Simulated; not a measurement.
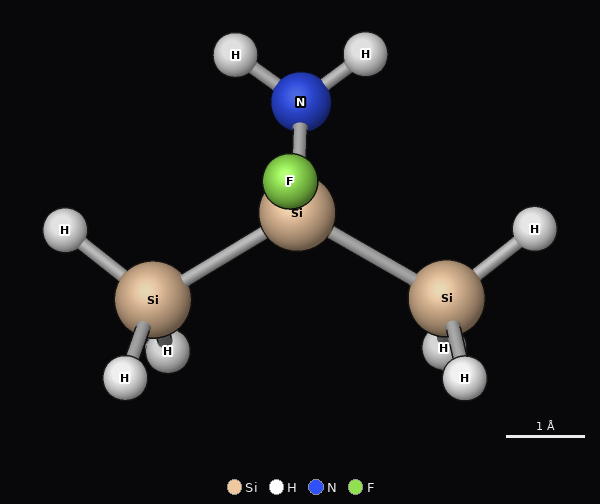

Fig. 1: The input geometry (ball-and-stick view, seen at an oblique angle). Bond lengths as drawn: F–Si 1.65 Å, H–N 1.05 Å, H–Si 1.45 Å, N–Si 1.75 Å and Si–Si 2.26 Å.

**Molecular dynamics, with input and output: Si3NH8F (part 1 of 4)**

Si3NH8F, computed with RKS LDA/STO-3G.

It belongs to a series of runs on one base structure; here: dynamics from the start.

**The input**
```yaml
crystal:
  periodic: [false, false, false]
  atoms:
    - { symbol: Si, position_ang: [0.027448, -0.074627, -0.011422] }
    - { symbol: Si, position_ang: [-0.110626, 0.185934, 2.229402] }
    - { symbol: H, position_ang: [-1.432461, 0.623328, 2.634874] }
    - { symbol: H, position_ang: [0.16378, -1.062826, 2.913132] }
    - { symbol: H, position_ang: [0.841363, 1.170765, 2.706678] }
    - { symbol: "N", position_ang: [1.733672, -0.215368, -0.372541] }
    - { symbol: H, position_ang: [1.971685, -0.383255, -1.376625] }
    - { symbol: H, position_ang: [2.334174, 0.573329, -0.039937] }
    - { symbol: F, position_ang: [-0.630763, 1.239156, -0.769729] }
    - { symbol: Si, position_ang: [-0.92682, -1.967933, -0.794065] }
    - { symbol: H, position_ang: [-0.635707, -3.091304, 0.075624] }
    - { symbol: H, position_ang: [-2.36967, -1.843791, -0.877895] }
    - { symbol: H, position_ang: [-0.438274, -2.295908, -2.120295] }
basis:
  gaussian: { orbitals: STO-3G }
hamiltonian:
  xc: lda
md:
  timestep: 0.5
  n_steps: 150
  ensemble: nve
  temperature: 300.0
  initial_velocities: maxwell_boltzmann
  seed: 279624
  masses: [{ species: H, mass: 10.0 }]
```

Launched with:
```bash
dft run input.yaml --threads 1 --pin off --max-ram 2048MiB --backend cpu --events-out ev --progress --plain --runs-dir out
```

**Log**
```
Engine: dft, aarch64-unknown-linux-gnu
Functional definition: SPW92
  exchange = slater_x
  correlation = pw_c
601 factors; integrals over basis functions are off by at most 1.2e-5 eV
mean field evaluation 1: about -27505.3981 eV, gradient 3.2e1 eV
mean field evaluation 2: about -27501.0869 eV, gradient 5.0e1 eV
mean field evaluation 4: about -27508.7447 eV, gradient 1.8e0 eV
mean field evaluation 8: about -27508.6891 eV, gradient 3.0e-2 eV
mean field -27508.68913719 eV, -1010.9256797326 hartree, gradient 3.6e-5 eV, S^2 0.000000; 0 other end points of the search recorded, 0 dependent functions left out
the calculation of the forces begins
reference -27508.68916115 eV, -1010.9256806130 hartree; 33, 33 occupied and 12, 12 virtual orbitals, 601 factors
md step     0: t =     0.00 fs  T =   300.0 K  F+E_penalty+E_count = -27508.68913719 eV  E_kin = 0.426558 eV  conserved = -27508.26257919 eV  (22 SCF iters)
these checks for a lower state are left out or cut short: starts, cluster_reference, orbital_swaps, neighbouring_geometries, increment
601 factors; integrals over basis functions are off by at most 1.3e-5 eV
mean field evaluation 16: about -27508.6872 eV, gradient 2.7e-1 eV
mean field -27508.68757537 eV, -1010.9256223367 hartree, gradient 1.6e-5 eV, S^2 0.000000; 0 other end points of the search recorded, 0 dependent functions left out
the calculation of the forces begins
reference -27508.68759933 eV, -1010.9256232171 hartree; 33, 33 occupied and 12, 12 virtual orbitals, 601 factors
md step     1: t =     0.50 fs  T =   298.9 K  F+E_penalty+E_count = -27508.68757537 eV  E_kin = 0.424999 eV  conserved = -27508.26257622 eV  (21 SCF iters)
[... from here on the SCF iterations and repeated set-up lines of each step are left out, up to the last step ...]
md step     2: t =     1.00 fs  T =   295.8 K  F+E_penalty+E_count = -27508.68311637 eV  E_kin = 0.420552 eV  conserved = -27508.26256466 eV  (21 SCF iters)
md step     3: t =     1.50 fs  T =   290.8 K  F+E_penalty+E_count = -27508.67595481 eV  E_kin = 0.413410 eV  conserved = -27508.26254443 eV  (21 SCF iters)
md step     4: t =     2.00 fs  T =   284.1 K  F+E_penalty+E_count = -27508.66641911 eV  E_kin = 0.403902 eV  conserved = -27508.26251686 eV  (21 SCF iters)
md step     5: t =     2.50 fs  T =   276.0 K  F+E_penalty+E_count = -27508.65495275 eV  E_kin = 0.392469 eV  conserved = -27508.26248368 eV  (21 SCF iters)
md step     6: t =     3.00 fs  T =   267.0 K  F+E_penalty+E_count = -27508.64208722 eV  E_kin = 0.379640 eV  conserved = -27508.26244710 eV  (21 SCF iters)
md step     7: t =     3.50 fs  T =   257.4 K  F+E_penalty+E_count = -27508.62840664 eV  E_kin = 0.365997 eV  conserved = -27508.26240972 eV  (21 SCF iters)
md step     8: t =     4.00 fs  T =   247.7 K  F+E_penalty+E_count = -27508.61450702 eV  E_kin = 0.352133 eV  conserved = -27508.26237422 eV  (21 SCF iters)
md step     9: t =     4.50 fs  T =   238.1 K  F+E_penalty+E_count = -27508.60095378 eV  E_kin = 0.338611 eV  conserved = -27508.26234308 eV  (21 SCF iters)
md step    10: t =     5.00 fs  T =   229.2 K  F+E_penalty+E_count = -27508.58824212 eV  E_kin = 0.325924 eV  conserved = -27508.26231853 eV  (21 SCF iters)
md step    11: t =     5.50 fs  T =   221.2 K  F+E_penalty+E_count = -27508.57676355 eV  E_kin = 0.314461 eV  conserved = -27508.26230206 eV  (20 SCF iters)
md step    12: t =     6.00 fs  T =   214.1 K  F+E_penalty+E_count = -27508.56678291 eV  E_kin = 0.304489 eV  conserved = -27508.26229402 eV  (20 SCF iters)
md step    13: t =     6.50 fs  T =   208.3 K  F+E_penalty+E_count = -27508.55842884 eV  E_kin = 0.296134 eV  conserved = -27508.26229442 eV  (20 SCF iters)
md step    14: t =     7.00 fs  T =   203.5 K  F+E_penalty+E_count = -27508.55169616 eV  E_kin = 0.289394 eV  conserved = -27508.26230235 eV  (20 SCF iters)
md step    15: t =     7.50 fs  T =   199.8 K  F+E_penalty+E_count = -27508.54646103 eV  E_kin = 0.284145 eV  conserved = -27508.26231617 eV  (21 SCF iters)
md step    16: t =     8.00 fs  T =   197.0 K  F+E_penalty+E_count = -27508.54250568 eV  E_kin = 0.280172 eV  conserved = -27508.26233380 eV  (20 SCF iters)
md step    17: t =     8.50 fs  T =   195.0 K  F+E_penalty+E_count = -27508.53954957 eV  E_kin = 0.277196 eV  conserved = -27508.26235322 eV  (20 SCF iters)
md step    18: t =     9.00 fs  T =   193.3 K  F+E_penalty+E_count = -27508.53728214 eV  E_kin = 0.274910 eV  conserved = -27508.26237243 eV  (20 SCF iters)
md step    19: t =     9.50 fs  T =   192.0 K  F+E_penalty+E_count = -27508.53539455 eV  E_kin = 0.273005 eV  conserved = -27508.26238980 eV  (20 SCF iters)
md step    20: t =    10.00 fs  T =   190.7 K  F+E_penalty+E_count = -27508.53360624 eV  E_kin = 0.271203 eV  conserved = -27508.26240353 eV  (20 SCF iters)
md step    21: t =    10.50 fs  T =   189.4 K  F+E_penalty+E_count = -27508.53168810 eV  E_kin = 0.269274 eV  conserved = -27508.26241415 eV  (23 SCF iters)
md step    22: t =    11.00 fs  T =   187.8 K  F+E_penalty+E_count = -27508.52947132 eV  E_kin = 0.267051 eV  conserved = -27508.26241988 eV  (20 SCF iters)
md step    23: t =    11.50 fs  T =   186.0 K  F+E_penalty+E_count = -27508.52685800 eV  E_kin = 0.264437 eV  conserved = -27508.26242130 eV  (20 SCF iters)
md step    24: t =    12.00 fs  T =   183.8 K  F+E_penalty+E_count = -27508.52381800 eV  E_kin = 0.261399 eV  conserved = -27508.26241892 eV  (20 SCF iters)
md step    25: t =    12.50 fs  T =   181.4 K  F+E_penalty+E_count = -27508.52038288 eV  E_kin = 0.257969 eV  conserved = -27508.26241341 eV  (20 SCF iters)
md step    26: t =    13.00 fs  T =   178.8 K  F+E_penalty+E_count = -27508.51663474 eV  E_kin = 0.254230 eV  conserved = -27508.26240519 eV  (20 SCF iters)
md step    27: t =    13.50 fs  T =   176.0 K  F+E_penalty+E_count = -27508.51269454 eV  E_kin = 0.250298 eV  conserved = -27508.26239606 eV  (20 SCF iters)
md step    28: t =    14.00 fs  T =   173.2 K  F+E_penalty+E_count = -27508.50870471 eV  E_kin = 0.246318 eV  conserved = -27508.26238680 eV  (21 SCF iters)
md step    29: t =    14.50 fs  T =   170.5 K  F+E_penalty+E_count = -27508.50481472 eV  E_kin = 0.242437 eV  conserved = -27508.26237786 eV  (21 SCF iters)
md step    30: t =    15.00 fs  T =   167.9 K  F+E_penalty+E_count = -27508.50116757 eV  E_kin = 0.238797 eV  conserved = -27508.26237023 eV  (21 SCF iters)
md step    31: t =    15.50 fs  T =   165.6 K  F+E_penalty+E_count = -27508.49788619 eV  E_kin = 0.235522 eV  conserved = -27508.26236455 eV  (21 SCF iters)
md step    32: t =    16.00 fs  T =   163.7 K  F+E_penalty+E_count = -27508.49506312 eV  E_kin = 0.232702 eV  conserved = -27508.26236135 eV  (21 SCF iters)
md step    33: t =    16.50 fs  T =   162.0 K  F+E_penalty+E_count = -27508.49275254 eV  E_kin = 0.230392 eV  conserved = -27508.26236080 eV  (21 SCF iters)
md step    34: t =    17.00 fs  T =   160.8 K  F+E_penalty+E_count = -27508.49096593 eV  E_kin = 0.228603 eV  conserved = -27508.26236323 eV  (21 SCF iters)
md step    35: t =    17.50 fs  T =   159.9 K  F+E_penalty+E_count = -27508.48966948 eV  E_kin = 0.227301 eV  conserved = -27508.26236820 eV  (21 SCF iters)
md step    36: t =    18.00 fs  T =   159.2 K  F+E_penalty+E_count = -27508.48878663 eV  E_kin = 0.226411 eV  conserved = -27508.26237558 eV  (20 SCF iters)
md step    37: t =    18.50 fs  T =   158.8 K  F+E_penalty+E_count = -27508.48820189 eV  E_kin = 0.225817 eV  conserved = -27508.26238494 eV  (20 SCF iters)
md step    38: t =    19.00 fs  T =   158.5 K  F+E_penalty+E_count = -27508.48776814 eV  E_kin = 0.225373 eV  conserved = -27508.26239563 eV  (21 SCF iters)
md step    39: t =    19.50 fs  T =   158.2 K  F+E_penalty+E_count = -27508.48731644 eV  E_kin = 0.224909 eV  conserved = -27508.26240695 eV  (21 SCF iters)
md step    40: t =    20.00 fs  T =   157.7 K  F+E_penalty+E_count = -27508.48666760 eV  E_kin = 0.224250 eV  conserved = -27508.26241808 eV  (21 SCF iters)
md step    41: t =    20.50 fs  T =   157.0 K  F+E_penalty+E_count = -27508.48564523 eV  E_kin = 0.223217 eV  conserved = -27508.26242816 eV  (20 SCF iters)
md step    42: t =    21.00 fs  T =   155.9 K  F+E_penalty+E_count = -27508.48409001 eV  E_kin = 0.221653 eV  conserved = -27508.26243673 eV  (20 SCF iters)
md step    43: t =    21.50 fs  T =   154.3 K  F+E_penalty+E_count = -27508.48187182 eV  E_kin = 0.219430 eV  conserved = -27508.26244217 eV  (20 SCF iters)
md step    44: t =    22.00 fs  T =   152.2 K  F+E_penalty+E_count = -27508.47890489 eV  E_kin = 0.216461 eV  conserved = -27508.26244399 eV  (23 SCF iters)
md step    45: t =    22.50 fs  T =   149.6 K  F+E_penalty+E_count = -27508.47515809 eV  E_kin = 0.212716 eV  conserved = -27508.26244218 eV  (21 SCF iters)
md step    46: t =    23.00 fs  T =   146.4 K  F+E_penalty+E_count = -27508.47066193 eV  E_kin = 0.208226 eV  conserved = -27508.26243603 eV  (21 SCF iters)
md step    47: t =    23.50 fs  T =   142.8 K  F+E_penalty+E_count = -27508.46551470 eV  E_kin = 0.203089 eV  conserved = -27508.26242585 eV  (21 SCF iters)
md step    48: t =    24.00 fs  T =   138.9 K  F+E_penalty+E_count = -27508.45988105 eV  E_kin = 0.197469 eV  conserved = -27508.26241169 eV  (21 SCF iters)
md step    49: t =    24.50 fs  T =   134.7 K  F+E_penalty+E_count = -27508.45398791 eV  E_kin = 0.191593 eV  conserved = -27508.26239452 eV  (21 SCF iters)
md step    50: t =    25.00 fs  T =   130.6 K  F+E_penalty+E_count = -27508.44811266 eV  E_kin = 0.185738 eV  conserved = -27508.26237481 eV  (21 SCF iters)
md step    51: t =    25.50 fs  T =   126.7 K  F+E_penalty+E_count = -27508.44256918 eV  E_kin = 0.180215 eV  conserved = -27508.26235421 eV  (21 SCF iters)
md step    52: t =    26.00 fs  T =   123.3 K  F+E_penalty+E_count = -27508.43768641 eV  E_kin = 0.175353 eV  conserved = -27508.26233380 eV  (21 SCF iters)
md step    53: t =    26.50 fs  T =   120.6 K  F+E_penalty+E_count = -27508.43378705 eV  E_kin = 0.171472 eV  conserved = -27508.26231534 eV  (21 SCF iters)
md step    54: t =    27.00 fs  T =   118.8 K  F+E_penalty+E_count = -27508.43116265 eV  E_kin = 0.168862 eV  conserved = -27508.26230022 eV  (21 SCF iters)
md step    55: t =    27.50 fs  T =   118.0 K  F+E_penalty+E_count = -27508.43005119 eV  E_kin = 0.167761 eV  conserved = -27508.26228972 eV  (21 SCF iters)
md step    56: t =    28.00 fs  T =   118.4 K  F+E_penalty+E_count = -27508.43061721 eV  E_kin = 0.168332 eV  conserved = -27508.26228484 eV  (19 SCF iters)
md step    57: t =    28.50 fs  T =   120.0 K  F+E_penalty+E_count = -27508.43293676 eV  E_kin = 0.170651 eV  conserved = -27508.26228608 eV  (19 SCF iters)
md step    58: t =    29.00 fs  T =   122.9 K  F+E_penalty+E_count = -27508.43698910 eV  E_kin = 0.174696 eV  conserved = -27508.26229352 eV  (19 SCF iters)
md step    59: t =    29.50 fs  T =   126.8 K  F+E_penalty+E_count = -27508.44265536 eV  E_kin = 0.180349 eV  conserved = -27508.26230671 eV  (19 SCF iters)
md step    60: t =    30.00 fs  T =   131.8 K  F+E_penalty+E_count = -27508.44972458 eV  E_kin = 0.187400 eV  conserved = -27508.26232486 eV  (19 SCF iters)
md step    61: t =    30.50 fs  T =   137.5 K  F+E_penalty+E_count = -27508.45790630 eV  E_kin = 0.195559 eV  conserved = -27508.26234700 eV  (20 SCF iters)
md step    62: t =    31.00 fs  T =   143.8 K  F+E_penalty+E_count = -27508.46684767 eV  E_kin = 0.204476 eV  conserved = -27508.26237150 eV  (20 SCF iters)
md step    63: t =    31.50 fs  T =   150.3 K  F+E_penalty+E_count = -27508.47615578 eV  E_kin = 0.213759 eV  conserved = -27508.26239715 eV  (20 SCF iters)
md step    64: t =    32.00 fs  T =   156.8 K  F+E_penalty+E_count = -27508.48542008 eV  E_kin = 0.222998 eV  conserved = -27508.26242243 eV  (20 SCF iters)
md step    65: t =    32.50 fs  T =   163.0 K  F+E_penalty+E_count = -27508.49423600 eV  E_kin = 0.231790 eV  conserved = -27508.26244588 eV  (20 SCF iters)
md step    66: t =    33.00 fs  T =   168.6 K  F+E_penalty+E_count = -27508.50222717 eV  E_kin = 0.239761 eV  conserved = -27508.26246632 eV  (21 SCF iters)
md step    67: t =    33.50 fs  T =   173.4 K  F+E_penalty+E_count = -27508.50906474 eV  E_kin = 0.246582 eV  conserved = -27508.26248274 eV  (23 SCF iters)
md step    68: t =    34.00 fs  T =   177.2 K  F+E_penalty+E_count = -27508.51448357 eV  E_kin = 0.251989 eV  conserved = -27508.26249454 eV  (21 SCF iters)
md step    69: t =    34.50 fs  T =   179.9 K  F+E_penalty+E_count = -27508.51829339 eV  E_kin = 0.255793 eV  conserved = -27508.26250077 eV  (21 SCF iters)
md step    70: t =    35.00 fs  T =   181.4 K  F+E_penalty+E_count = -27508.52038820 eV  E_kin = 0.257886 eV  conserved = -27508.26250196 eV  (21 SCF iters)
md step    71: t =    35.50 fs  T =   181.6 K  F+E_penalty+E_count = -27508.52074685 eV  E_kin = 0.258249 eV  conserved = -27508.26249768 eV  (20 SCF iters)
md step    72: t =    36.00 fs  T =   180.7 K  F+E_penalty+E_count = -27508.51943363 eV  E_kin = 0.256945 eV  conserved = -27508.26248848 eV  (20 SCF iters)
md step    73: t =    36.50 fs  T =   178.7 K  F+E_penalty+E_count = -27508.51659180 eV  E_kin = 0.254117 eV  conserved = -27508.26247491 eV  (20 SCF iters)
md step    74: t =    37.00 fs  T =   175.8 K  F+E_penalty+E_count = -27508.51243462 eV  E_kin = 0.249977 eV  conserved = -27508.26245770 eV  (20 SCF iters)
md step    75: t =    37.50 fs  T =   172.2 K  F+E_penalty+E_count = -27508.50723315 eV  E_kin = 0.244795 eV  conserved = -27508.26243786 eV  (20 SCF iters)
md step    76: t =    38.00 fs  T =   168.0 K  F+E_penalty+E_count = -27508.50130123 eV  E_kin = 0.238885 eV  conserved = -27508.26241643 eV  (20 SCF iters)
md step    77: t =    38.50 fs  T =   163.6 K  F+E_penalty+E_count = -27508.49497902 eV  E_kin = 0.232585 eV  conserved = -27508.26239441 eV  (20 SCF iters)
md step    78: t =    39.00 fs  T =   159.1 K  F+E_penalty+E_count = -27508.48861593 eV  E_kin = 0.226243 eV  conserved = -27508.26237299 eV  (20 SCF iters)
md step    79: t =    39.50 fs  T =   154.9 K  F+E_penalty+E_count = -27508.48255286 eV  E_kin = 0.220200 eV  conserved = -27508.26235314 eV  (20 SCF iters)
md step    80: t =    40.00 fs  T =   151.0 K  F+E_penalty+E_count = -27508.47710582 eV  E_kin = 0.214770 eV  conserved = -27508.26233574 eV  (20 SCF iters)
md step    81: t =    40.50 fs  T =   147.9 K  F+E_penalty+E_count = -27508.47255107 eV  E_kin = 0.210229 eV  conserved = -27508.26232174 eV  (20 SCF iters)
md step    82: t =    41.00 fs  T =   145.4 K  F+E_penalty+E_count = -27508.46911189 eV  E_kin = 0.206800 eV  conserved = -27508.26231167 eV  (20 SCF iters)
md step    83: t =    41.50 fs  T =   143.9 K  F+E_penalty+E_count = -27508.46694889 eV  E_kin = 0.204643 eV  conserved = -27508.26230598 eV  (20 SCF iters)
md step    84: t =    42.00 fs  T =   143.4 K  F+E_penalty+E_count = -27508.46615318 eV  E_kin = 0.203848 eV  conserved = -27508.26230484 eV  (20 SCF iters)
md step    85: t =    42.50 fs  T =   143.8 K  F+E_penalty+E_count = -27508.46674323 eV  E_kin = 0.204435 eV  conserved = -27508.26230823 eV  (20 SCF iters)
md step    86: t =    43.00 fs  T =   145.1 K  F+E_penalty+E_count = -27508.46866538 eV  E_kin = 0.206349 eV  conserved = -27508.26231590 eV  (20 SCF iters)
md step    87: t =    43.50 fs  T =   147.3 K  F+E_penalty+E_count = -27508.47179817 eV  E_kin = 0.209471 eV  conserved = -27508.26232734 eV  (20 SCF iters)
md step    88: t =    44.00 fs  T =   150.2 K  F+E_penalty+E_count = -27508.47596007 eV  E_kin = 0.213618 eV  conserved = -27508.26234187 eV  (20 SCF iters)
md step    89: t =    44.50 fs  T =   153.7 K  F+E_penalty+E_count = -27508.48092043 eV  E_kin = 0.218562 eV  conserved = -27508.26235867 eV  (20 SCF iters)
md step    90: t =    45.00 fs  T =   157.6 K  F+E_penalty+E_count = -27508.48641297 eV  E_kin = 0.224036 eV  conserved = -27508.26237675 eV  (23 SCF iters)
md step    91: t =    45.50 fs  T =   161.6 K  F+E_penalty+E_count = -27508.49215121 eV  E_kin = 0.229756 eV  conserved = -27508.26239510 eV  (20 SCF iters)
md step    92: t =    46.00 fs  T =   165.6 K  F+E_penalty+E_count = -27508.49784485 eV  E_kin = 0.235432 eV  conserved = -27508.26241268 eV  (20 SCF iters)
md step    93: t =    46.50 fs  T =   169.3 K  F+E_penalty+E_count = -27508.50321621 eV  E_kin = 0.240788 eV  conserved = -27508.26242851 eV  (20 SCF iters)
```

Cost: the LDA/STO-3G dynamics run behind this (13 atoms in its input) needed 4.5 min of wall time on one thread of Arm Neoverse V2, with a peak memory of 0.097 GiB. The host was shared with other jobs. The program was a development build.
